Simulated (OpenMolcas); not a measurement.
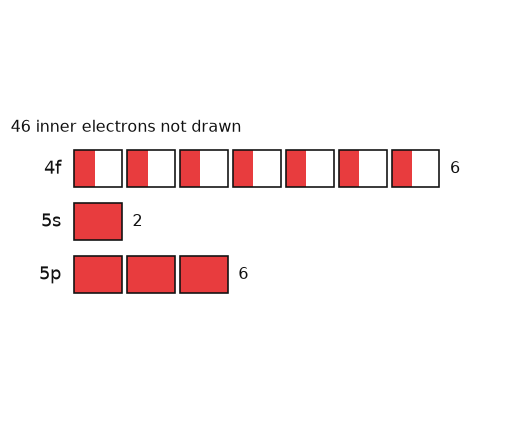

The outer shells of the leading configuration of the lowest level: a box for each of the 2l + 1 orbitals, shaded by the share of the shell that is filled, with the electron count at the right.

Run report: Eu³⁺ complex, multiconfigurational calculation (part 1 of 2)

- system: Eu³⁺ with 8 ligands (F; square antiprism, 2.45 Å), neutralised by 8 outer point charges of +0.62 e, whose field is part of the energies.
- method: state-averaged CASSCF, active space 6 electrons in the shell 4f, basis ANO-RCC-VDZP on the metal and ANO-RCC-VDZP on the ligands, DKH2 scalar Hamiltonian, spin-orbit coupling by RASSI with atomic mean-field integrals (OpenMolcas)

Key numbers:

```tsv
quantity	value
outcome	converged
energy of the lowest spin-free term	−11633.22889 hartree
energy of the lowest spin-orbit level	−11633.24604 hartree
largest spread among components of a term	0.0 cm⁻¹
hardware	1 thread of Arm Neoverse V2, 24 GiB of memory available, shared host
wall time	2.9 min
peak memory	0.6 GiB
```

Notes:

Without dynamic correlation the splittings between terms come out too large, often by 20 to 50 %. Caveats: high states of lower spin left out of the spin-orbit mixing; distances are set from ionic radii, not optimised; spin-free states above about 46,000 cm⁻¹ are left out of the spin-orbit step.

The input:
```
&GATEWAY
Coord
9

Eu 0.0 0.0 0.0
F 1.867224 0.773430 1.384839
F -0.773430 1.867224 1.384839
F -1.867224 -0.773430 1.384839
F 0.773430 -1.867224 1.384839
F 1.867224 -0.773430 -1.384839
F 0.773430 1.867224 -1.384839
F -1.867224 0.773430 -1.384839
F -0.773430 -1.867224 -1.384839
Basis=Eu.ANO-RCC-VDZP,F.ANO-RCC-VDZP
Group=NoSym
NoMove
AngMom=0.0 0.0 0.0
AMFI
RICD
XField
8 Angstrom 0
4.001195 1.657350 2.967512 0.625000
-1.657350 4.001195 2.967512 0.625000
-4.001195 -1.657350 2.967512 0.625000
1.657350 -4.001195 2.967512 0.625000
4.001195 -1.657350 -2.967512 0.625000
1.657350 4.001195 -2.967512 0.625000
-4.001195 1.657350 -2.967512 0.625000
-1.657350 -4.001195 -2.967512 0.625000
&SEWARD
&RASSCF
FileOrb=start.orb
Symmetry=1
Spin=7
nActEl=6 0 0
Inactive=67
Ras2=7
CIRoot=7 7 1
SDav=7
CIMx=300
Iter=150 100
PrWF=0.3
OrbListing=Nothing
MaxOrb=0
LevShft=1.0
>>> COPY $Project.JobIph JOB001
&RASSCF
FileOrb=start.orb
Symmetry=1
Spin=5
nActEl=6 0 0
Inactive=67
Ras2=7
CIRoot=140 140 1
SDav=140
CIMx=300
Iter=150 100
PrWF=0.3
OrbListing=Nothing
MaxOrb=0
CIOnly
LevShft=1.0
>>> COPY $Project.JobIph JOB002
&RASSCF
FileOrb=start.orb
Symmetry=1
Spin=3
nActEl=6 0 0
Inactive=67
Ras2=7
CIRoot=162 162 1
SDav=588
CIMx=300
Iter=150 100
PrWF=0.3
OrbListing=Nothing
MaxOrb=0
CIOnly
LevShft=1.0
>>> COPY $Project.JobIph JOB003
&RASSI
NrOfJobIphs=3 7 77 3
1 2 3 4 5 6 7
1 2 3 4 5 6 7 8 9 10 11 12 13 14 15 16 17 18 19 20 21 22 23 24 25 26 27
28 29 30 31 32 33 34 35 36 37 38 39 40 41 42 43 44 45 46 47 48 49 50 51
52 53 54 55 56 57 58 59 60 61 62 63 64 65 66 67 68 69 70 71 72 73 74 75
76 77
1 2 3
IphNames
JOB001
JOB002
JOB003
EJob
SpinOrbit
DIPRint=1.0
SOCoupling=1000.0
Subsets=2
Property=9
'ANGMOM' 1 'ANGMOM' 2 'ANGMOM' 3 'MLTPL  1' 1 'MLTPL  1' 2 'MLTPL  1' 3
'AMFI' 1 'AMFI' 2 'AMFI' 3
SOProperty=3
'ANGMOM' 1 'ANGMOM' 2 'ANGMOM' 3
```

The file start.orb holds starting orbitals from an earlier step. A driver script formed the levels outside the program, from RASSI's spin-orbit matrix and the active-space energies, averaged over the components of each term or state.

Command:
```bash
OMP_NUM_THREADS=1 MOLCAS_MEM=2457 MOLCAS_PROJECT=a pymolcas a.inp > a.log  # once for each step of the input, in one work folder
```

The program's output (extracts):
```
--- SEWARD ---
Basis set label: EU.ANO-RCC...7S6P4D2F1G.

      Electronic valence basis set:
      ------------------
      Associated Effective Charge  63.000000 au
      Associated Actual Charge     63.000000 au
      Nuclear Model: Point charge

      Shell  nPrim  nBasis  Cartesian Spherical Contaminant
         s      25       7        X
         p      22       6        X
         d      15       4                 X
         f      11       2                 X
         g       4       1                 X
                  Relativistic Douglas-Kroll-Hess integrals:
                    - DKH order of Hamiltonian: 2
                    - DKH order of Properties : 0
                  Atomic mean-field integrals
--- RASSCF ---
Wave function specifications:
      -----------------------------

      Number of closed shell electrons         134
      Number of electrons in active shells       6
      Max number of holes in RAS1 space          0
      Max nr of electrons in RAS3 space          0
      Number of inactive orbitals               67
      Number of active orbitals                  7
      Number of secondary orbitals             106
      Spin quantum number                      3.0
      State symmetry                             1
Orbital specifications:
      -----------------------

      Symmetry species                           1
                                                 a
      Frozen orbitals                            0
      Inactive orbitals                         67
      Active orbitals                            7
      RAS1 orbitals                              0
      RAS2 orbitals                              7
      RAS3 orbitals                              0
      Secondary orbitals                       106
      Deleted orbitals                           0
      Number of basis functions                180
      Number of CSFs                             7
      Number of root(s) required                 7
      Iter CI   SX   CI       RASSCF       Energy    max ROT     max BLB   max BLB  Level Ln srch  Step   QN
          iter iter root      energy       change     param      element    value   shift minimum  type update
 Nr of preliminary CI iterations:   1
      Total energies have been shifted. Add               -11000.00 au
        1   1    9    0  -632.05042627    0.00E+00   5.44E-02   46 138 1 -3.57E-01*  1.07   0.00    SX    NO
        2   1   10    0  -633.09879479   -1.05E+00* -2.29E-02   30 110 1 -1.02E-01*  0.75   0.00    SX    NO
        3   1   10    0  -633.21000656   -1.11E-01* -5.71E-03   64 172 1  5.09E-02*  0.74   0.00    SX    NO
        4   1    9    0  -633.22307181   -1.31E-02* -3.23E-03   29 109 1  1.34E-02*  0.76   0.00    SX    NO
        5   1    9    0  -633.22642149   -3.35E-03* -3.40E-03   29 109 1  6.10E-03*  0.76   2.11    LS   YES
        6   1    9    0  -633.22770734   -1.29E-03* -2.21E-03   21 102 1  8.67E-03*  0.76   1.06    QN   YES
        7   1    8    0  -633.22803534   -3.28E-04*  8.14E-04   26  98 1 -3.87E-03*  0.77   1.02    QN   YES
        8   1    8    0  -633.22811317   -7.78E-05*  3.88E-04   29 109 1 -1.27E-03*  0.77   1.48    LS   YES
        9   1    8    0  -633.22812237   -9.21E-06* -1.62E-04   26 107 1 -8.38E-04*  0.77   1.01    QN   YES
       10   1    7    0  -633.22813036   -7.98E-06*  1.10E-04   64 172 1  3.39E-04*  0.77   1.34    QN   YES
       11   1    6    0  -633.22813261   -2.25E-06* -4.43E-05   29 109 1  1.99E-04*  0.77   1.32    QN   YES
       12   1    6    0  -633.22813291   -3.04E-07*  1.54E-05   27 108 1  5.36E-05   0.77   1.16    QN   YES
       13   1    5    0  -633.22813292   -9.87E-09   2.31E-05   26 107 1  1.71E-05   0.77   2.50    LS   YES
      Convergence after 13 iterations
       14   1    5    0  -633.22813289    2.53E-08*  2.31E-05   29 109 1 -5.26E-05   0.77   2.50    LS   YES
      Natural orbitals and occupation numbers for root  1
      sym 1:   1.000000  -0.000000   1.000000   1.000000   1.000000   1.000000   1.000000
      Natural orbitals and occupation numbers for root  2
      sym 1:   1.000000   1.000000   1.000000   1.000000   1.000000   0.000000   1.000000
      Natural orbitals and occupation numbers for root  3
      sym 1:   0.000000   1.000000   1.000000   1.000000   1.000000   1.000000   1.000000
::    RASSCF root number  1 Total energy: -11633.22889253
::    RASSCF root number  2 Total energy: -11633.22889253
::    RASSCF root number  3 Total energy: -11633.22816965
::    RASSCF root number  4 Total energy: -11633.22816965
::    RASSCF root number  5 Total energy: -11633.22784672
::    RASSCF root number  6 Total energy: -11633.22747961
::    RASSCF root number  7 Total energy: -11633.22747961
--- RASSCF ---
Wave function specifications:
      -----------------------------

      Number of closed shell electrons         134
      Number of electrons in active shells       6
      Max number of holes in RAS1 space          0
      Max nr of electrons in RAS3 space          0
      Number of inactive orbitals               67
      Number of active orbitals                  7
      Number of secondary orbitals             106
      Spin quantum number                      2.0
      State symmetry                             1
Orbital specifications:
      -----------------------

      Symmetry species                           1
                                                 a
      Frozen orbitals                            0
      Inactive orbitals                         67
      Active orbitals                            7
      RAS1 orbitals                              0
      RAS2 orbitals                              7
      RAS3 orbitals                              0
      Secondary orbitals                       106
      Deleted orbitals                           0
      Number of basis functions                180
      Number of CSFs                           140
      Number of root(s) required               140
      Iter CI   SX   CI       RASSCF       Energy    max ROT     max BLB   max BLB  Level Ln srch  Step   QN
          iter iter root      energy       change     param      element    value   shift minimum  type update
 Nr of preliminary CI iterations:   1
        1   1    0    0-11633.00523072    0.00E+00   0.00E+00   73  85 1 -1.77E-02*  0.00   0.00    SX    NO
      Natural orbitals and occupation numbers for root  1
      sym 1:   0.953398   0.809575   0.832892   0.808271   0.832891   0.809575   0.953398
      Natural orbitals and occupation numbers for root  2
      sym 1:   0.783290   0.808077   0.918381   0.919641   0.918381   0.868938   0.783290
      Natural orbitals and occupation numbers for root  3
      sym 1:   0.918381   0.918381   0.783290   0.919641   0.868938   0.808077   0.783290
::    RASSCF root number  1 Total energy: -11633.11787087
::    RASSCF root number  2 Total energy: -11633.11782326
::    RASSCF root number  3 Total energy: -11633.11782326
::    RASSCF root number  4 Total energy: -11633.11758897
::    RASSCF root number  5 Total energy: -11633.11758897
::    RASSCF root number  6 Total energy: -11633.10269252
::    RASSCF root number  7 Total energy: -11633.10269250
::    RASSCF root number  8 Total energy: -11633.10227604
::    RASSCF root number  9 Total energy: -11633.10223598
::    RASSCF root number 10 Total energy: -11633.10223598
::    RASSCF root number 11 Total energy: -11633.10212828
::    RASSCF root number 12 Total energy: -11633.10212828
::    RASSCF root number 13 Total energy: -11633.10195850
::    RASSCF root number 14 Total energy: -11633.10195850
::    RASSCF root number 15 Total energy: -11633.10169565
::    RASSCF root number 16 Total energy: -11633.10168875
::    RASSCF root number 17 Total energy: -11633.10136819
::    RASSCF root number 18 Total energy: -11633.10136819
::    RASSCF root number 19 Total energy: -11633.10134724
::    RASSCF root number 20 Total energy: -11633.10134724
::    RASSCF root number 21 Total energy: -11633.10114024
::    RASSCF root number 22 Total energy: -11633.10114024
::    RASSCF root number 23 Total energy: -11633.09629990
::    RASSCF root number 24 Total energy: -11633.09629990
::    RASSCF root number 25 Total energy: -11633.09629447
::    RASSCF root number 26 Total energy: -11633.09629447
::    RASSCF root number 27 Total energy: -11633.09600334
::    RASSCF root number 28 Total energy: -11633.09599764
::    RASSCF root number 29 Total energy: -11633.09579332
::    RASSCF root number 30 Total energy: -11633.09579332
--- RASSCF ---
Wave function specifications:
      -----------------------------

      Number of closed shell electrons         134
      Number of electrons in active shells       6
      Max number of holes in RAS1 space          0
      Max nr of electrons in RAS3 space          0
      Number of inactive orbitals               67
      Number of active orbitals                  7
      Number of secondary orbitals             106
      Spin quantum number                      1.0
      State symmetry                             1
Orbital specifications:
      -----------------------

      Symmetry species                           1
                                                 a
      Frozen orbitals                            0
      Inactive orbitals                         67
      Active orbitals                            7
      RAS1 orbitals                              0
      RAS2 orbitals                              7
      RAS3 orbitals                              0
      Secondary orbitals                       106
      Deleted orbitals                           0
      Number of basis functions                180
      Number of CSFs                           588
      Number of root(s) required               162
      Iter CI   SX   CI       RASSCF       Energy    max ROT     max BLB   max BLB  Level Ln srch  Step   QN
          iter iter root      energy       change     param      element    value   shift minimum  type update
 Nr of preliminary CI iterations:   1
        1   1    0    0-11632.99768061    0.00E+00   0.00E+00   73  85 1 -1.85E-02*  0.00   0.00    SX    NO
      Natural orbitals and occupation numbers for root  1
      sym 1:   0.896042   0.834637   0.868136   0.802369   0.896042   0.834637   0.868136
      Natural orbitals and occupation numbers for root  2
      sym 1:   0.856337   0.837558   0.900576   0.816332   0.897635   0.834770   0.856791
      Natural orbitals and occupation numbers for root  3
      sym 1:   0.897635   0.837558   0.856791   0.816332   0.900576   0.834770   0.856337
::    RASSCF root number  1 Total energy: -11633.02450884
::    RASSCF root number  2 Total energy: -11633.02450303
::    RASSCF root number  3 Total energy: -11633.02450303
::    RASSCF root number  4 Total energy: -11633.01940107
::    RASSCF root number  5 Total energy: -11633.01940089
::    RASSCF root number  6 Total energy: -11633.01940089
::    RASSCF root number  7 Total energy: -11633.01933818
::    RASSCF root number  8 Total energy: -11633.01933818
::    RASSCF root number  9 Total energy: -11633.01927603
::    RASSCF root number 10 Total energy: -11633.01927602
::    RASSCF root number 11 Total energy: -11633.01918774
::    RASSCF root number 12 Total energy: -11633.01918773
::    RASSCF root number 13 Total energy: -11633.01915830
::    RASSCF root number 14 Total energy: -11633.01915830
::    RASSCF root number 15 Total energy: -11633.01911593
::    RASSCF root number 16 Total energy: -11633.01911593
::    RASSCF root number 17 Total energy: -11633.01903176
::    RASSCF root number 18 Total energy: -11633.01903176
::    RASSCF root number 19 Total energy: -11633.01898893
::    RASSCF root number 20 Total energy: -11633.01898893
::    RASSCF root number 21 Total energy: -11633.01893656
::    RASSCF root number 22 Total energy: -11633.01893572
::    RASSCF root number 23 Total energy: -11633.01892413
::    RASSCF root number 24 Total energy: -11633.01892413
::    RASSCF root number 25 Total energy: -11633.01815279
::    RASSCF root number 26 Total energy: -11633.01815279
::    RASSCF root number 27 Total energy: -11633.01515976
::    RASSCF root number 28 Total energy: -11633.01508222
::    RASSCF root number 29 Total energy: -11633.01508222
::    RASSCF root number 30 Total energy: -11633.01491975
```

(Continued in part 2.)
